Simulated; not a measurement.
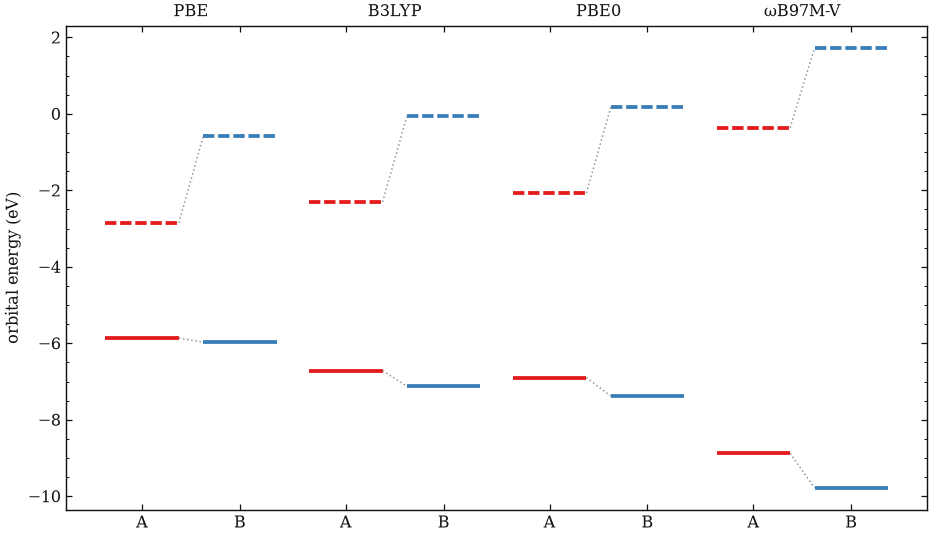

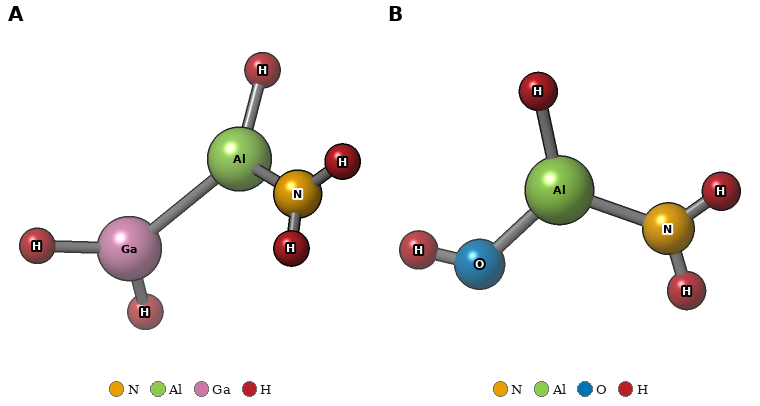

One change: A, GaAlNH₅ (SMILES [NH2][AlH][GaH2]), becomes B, AlNH₄O (SMILES [NH2][AlH][OH]). GaH₂ on Al is replaced by OH. HOMO (solid) and LUMO (dashed) computed in def2-TZVPP at PBE0-D4/def2-TZVP geometries, both minima by their frequencies, gas phase. Empty levels above zero depend strongly on the basis.

**What does the change do to HOMO and LUMO?**

PBE: the HOMO falls by 0.11 eV, the LUMO rises by 2.28 eV, and the separation goes from 3.01 to 5.39 eV. B3LYP: the HOMO falls by 0.41 eV, the LUMO rises by 2.25 eV, and the separation goes from 4.41 to 7.07 eV. PBE0: the HOMO falls by 0.48 eV, the LUMO rises by 2.25 eV, and the separation goes from 4.82 to 7.55 eV. ωB97M-V: the HOMO falls by 0.91 eV, the LUMO rises by 2.09 eV, and the separation goes from 8.51 to 11.51 eV.

**Do the functionals agree on the effect?**

They agree on the direction for both levels; the HOMO shift lies between −0.91 and −0.11 eV and the LUMO shift between 2.09 and 2.28 eV, while the separations themselves differ by up to 6.1 eV between functionals.
